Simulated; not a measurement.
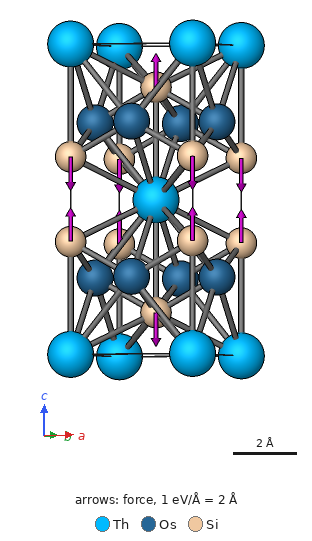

Starting geometry of crystalline ThSi$_{2}$Os$_{2}$ (built on the ThCr2Si2 type) (coarse preliminary run) with the computed forces as purple arrows. The picture is a ball-and-stick view of the conventional cell (2 times the calculation's cell), seen from a free direction. Lengths and directions refer to the drawn axes.

Case: volume 17.925 Å^3/atom.

These are results of DFT PBEsol, scalar-relativistic, plane waves, PAW, not measurements. Settings: plane-wave cutoff 420 eV; k-point mesh 6 × 6 × 6; occupations gaussian; smearing width 0.05 eV; no spin polarisation; cell relaxed at fixed volume; force threshold 0.04 eV/Å; at most 40 steps.

Question: What follows when this structure is relaxed?

Answer: It isn't relaxed: the largest force vector, on Si atoms, is 0.56 eV/Å. The atoms end up moving mostly along the starting forces (cosine between the two patterns 1.00). The largest moves relative to the cell, 0.044 Å, are those of Si atoms. Os and Th stay in place. The drawn cell changes at constant volume: a = b 4.233 → 4.241 Å (+0.2 %), c 10.006 → 9.965 Å (−0.4 %). Some distances before and after: Si–Th 3.634 → 3.663 Å, Os–Si 2.400 → 2.423 Å, Si–Th 3.291 → 3.276 Å, Os–Th 3.277 → 3.272 Å. The space group stays I4/mmm (No. 139). The energy falls by 5.3 meV per atom in 2 accepted moves (3 points after the start). Largest force component: 0.56 eV/Å at the start, 0.012 eV/Å at the end. The pressure goes from −6.62 to −8.40 GPa. At 1 point the geometry stayed and the basis and grid were re-selected for the new cell (energy shift of less than 0.05 meV per atom at most each time).

Time and hardware: the PBEsol fixed-volume relaxation behind this (5 atoms in its input) took 3.3 s on 8 threads of Arm Neoverse V2, with a peak memory of 0.57 GiB. The command was `dft run input.yaml --threads 8 --pin off --max-ram 12288MiB --backend cpu --events-out ev --progress --plain --runs-dir out`. The host was shared, and the program was a development build.
